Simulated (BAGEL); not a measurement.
# CCl3 (SMILES Cl[C](Cl)Cl) at UHF/6-311+G(d,p) (density fitting with qzvpp-jkfit)

Aim: the vertical electron affinity of CCl3 at UHF/6-311+G** (density fitting with qzvpp-jkfit), from 2 runs. 

The results are computed with BAGEL 1.2.2.

## Step 1: The structure to begin with

CCl3 has 4 atoms, charge 0, and is taken as a doublet. SMILES: `Cl[C](Cl)Cl`. The coordinates come from a GFN2-xTB relaxation.

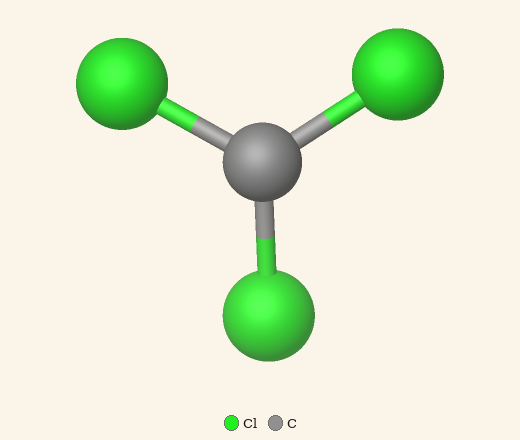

Viewed from a chosen angle; chlorine green, carbon grey.

## Step 2: A single-point energy at UHF/6-311+G(d,p) (density fitting with qzvpp-jkfit)

The input, input.json:

```json
{ "bagel": [

{
  "title": "molecule",
  "basis": "6-311+gss.json",
  "df_basis": "qzvpp-jkfit",
  "angstrom": "true",
  "geometry": [
    { "atom": "Cl", "xyz": [    0.904330,   -0.610000,    1.276270 ] },
    { "atom": "C", "xyz": [    0.127080,   -0.136620,   -0.171570 ] },
    { "atom": "Cl", "xyz": [   -1.468980,   -0.709130,   -0.392060 ] },
    { "atom": "Cl", "xyz": [    0.437570,    1.455750,   -0.712630 ] }
  ]
},
{
  "title": "uhf",
  "nopen": 1
},
{
  "title": "print",
  "file": "orbitals.molden",
  "orbitals": "true"
}

]}
```

The basis set 6-311+G** is read from a file made from the Basis Set Exchange's data (not shown).

Started as:

```sh
BAGEL_NUM_THREADS=1 BAGEL input.json > input.out
```

What it wrote:

```text
* using 1 threads per process

  ===============================================================
  ===============================================================

  *** Geometry ***

  { "atom" : "Cl", "xyz" : [      1.708936,     -1.152733,      2.411801 ] },
  { "atom" : "C", "xyz" : [      0.240146,     -0.258174,     -0.324220 ] },
  { "atom" : "Cl", "xyz" : [     -2.775970,     -1.340061,     -0.740886 ] },
  { "atom" : "Cl", "xyz" : [      0.826887,      2.750969,     -1.346676 ] },

  Number of auxiliary basis functions:      459

  Since a DF basis is specified, we compute 2- and 3-index integrals:
    o Being stored without compression. Storage requirement is 0.046 GB

  Number of basis functions:      112
  Number of electrons      :       57

    * METHOD: MOLECULE                             0.62

  *** Open-shell HF ***

  === Nuclear Repulsion ===
   252.7056010132

      * DIIS with orbital gradients will be used.

  === UHF iteration (6-311+gss.json) ===
      0      -1416.24518663          0.01530552           0.43
      1      -1416.31493122          0.00735081           0.38
      2      -1416.32804937          0.00403323           0.38
      3      -1416.33214984          0.00148016           0.32
      4      -1416.33436949          0.00055206           0.44
      5      -1416.33509396          0.00023700           0.43
      6      -1416.33537854          0.00007581           0.44
      7      -1416.33543306          0.00003821           0.44
      8      -1416.33545238          0.00001189           0.40
      9      -1416.33545444          0.00000485           0.38
     10      -1416.33545478          0.00000256           0.38
     11      -1416.33545487          0.00000136           0.40
     12      -1416.33545489          0.00000070           0.39
     13      -1416.33545489          0.00000034           0.38
     14      -1416.33545489          0.00000020           0.39
     15      -1416.33545490          0.00000009           0.40
     16      -1416.33545490          0.00000004           0.40
     17      -1416.33545490          0.00000002           0.39
     18      -1416.33545490          0.00000001           0.39
    * SCF iteration converged.

    * S^2 (UHF) is 0.7656

    * Permanent dipole moment:
           (   -0.005325,     0.005155,     0.006268) a.u.

    * METHOD: UHF                                  8.00

    * METHOD: PRINT                                0.03

  ===============================================================
```

Run time: 9.3 s. Hardware: 1 thread of Intel Xeon at 2.50GHz (Skylake/Cascade Lake), shared host; peak memory 0.15 GiB.

## Step 3: The singlet anion at the same level

The input, job.json:

```json
{ "bagel" : [

{
  "title" : "molecule",
  "basis" : "6-311+gss.json",
  "df_basis" : "qzvpp-jkfit",
  "angstrom" : "true",
  "geometry" : [
    { "atom" : "Cl", "xyz" : [    0.904330,   -0.610000,    1.276270 ] },
    { "atom" : "C", "xyz" : [    0.127080,   -0.136620,   -0.171570 ] },
    { "atom" : "Cl", "xyz" : [   -1.468980,   -0.709130,   -0.392060 ] },
    { "atom" : "Cl", "xyz" : [    0.437570,    1.455750,   -0.712630 ] }
  ]
},
{
  "title" : "hf",
  "charge" : -1
},
{
  "title" : "print",
  "file" : "orbitals.molden",
  "orbitals" : "true"
}

]}
```

The basis set 6-311+G** is read from a file made from the Basis Set Exchange's data (not shown).

Started as:

```sh
BAGEL_NUM_THREADS=1 BAGEL job.json > job.out
```

What it wrote:

```text
* using 1 threads per process

  ===============================================================
  ===============================================================

  *** Geometry ***

  { "atom" : "Cl", "xyz" : [      1.708936,     -1.152733,      2.411801 ] },
  { "atom" : "C", "xyz" : [      0.240146,     -0.258174,     -0.324220 ] },
  { "atom" : "Cl", "xyz" : [     -2.775970,     -1.340061,     -0.740886 ] },
  { "atom" : "Cl", "xyz" : [      0.826887,      2.750969,     -1.346676 ] },

  Number of auxiliary basis functions:      459

  Since a DF basis is specified, we compute 2- and 3-index integrals:
    o Being stored without compression. Storage requirement is 0.046 GB

  Number of basis functions:      112
  Number of electrons      :       57

    * METHOD: MOLECULE                             0.62

  *** RHF ***

  === Nuclear Repulsion ===
   252.7056010132

      * DIIS with orbital gradients will be used.

  === RHF iteration (6-311+gss.json) ===
      0      -1416.19119322          0.00957531           0.20
      1      -1416.29250545          0.00566964           0.20
      2      -1416.31518582          0.00168311           0.19
      3      -1416.32105913          0.00090330           0.21
      4      -1416.32463235          0.00045927           0.20
      5      -1416.32617670          0.00015135           0.21
      6      -1416.32633317          0.00002893           0.23
      7      -1416.32633561          0.00000580           0.25
      8      -1416.32633567          0.00000207           0.22
      9      -1416.32633568          0.00000066           0.19
     10      -1416.32633568          0.00000015           0.18
     11      -1416.32633568          0.00000007           0.15
     12      -1416.32633568          0.00000003           0.15
     13      -1416.32633568          0.00000001           0.19
    * SCF iteration converged.

    * Permanent dipole moment:
           (    0.151842,    -0.164105,    -0.206278) a.u.

    * METHOD: HF                                   3.17

    * METHOD: PRINT                                0.03

  ===============================================================
```

Wall time 4.5 s (1 thread of Intel Xeon at 2.50GHz (Skylake/Cascade Lake), shared host); peak memory 0.15 GiB.

## Step 4: Summary of results

Level: UHF/6-311+G** (density fitting with qzvpp-jkfit).

```
                                                            quantity           value
                                          doublet CCl3: total energy  -1416.33545 Eh
                                         doublet CCl3: dipole moment          0.02 D
                                                  doublet CCl3: ⟨S²⟩           0.766
                                         singlet anion: total energy  -1416.32634 Eh
                                          singlet anion: HOMO energy        -1.55 eV
                                          singlet anion: LUMO energy         5.66 eV
singlet anion: HOMO–LUMO gap (to an unbound level, set by the basis)         7.22 eV
                   vertical electron affinity (to the singlet anion)       -0.248 eV
```

What this shows: The anion lies 0.25 eV (5.7 kcal/mol) above the neutral: the electron isn't bound at this level, and such a value depends on the basis. Hartree–Fock misses the correlation that binds many anions.
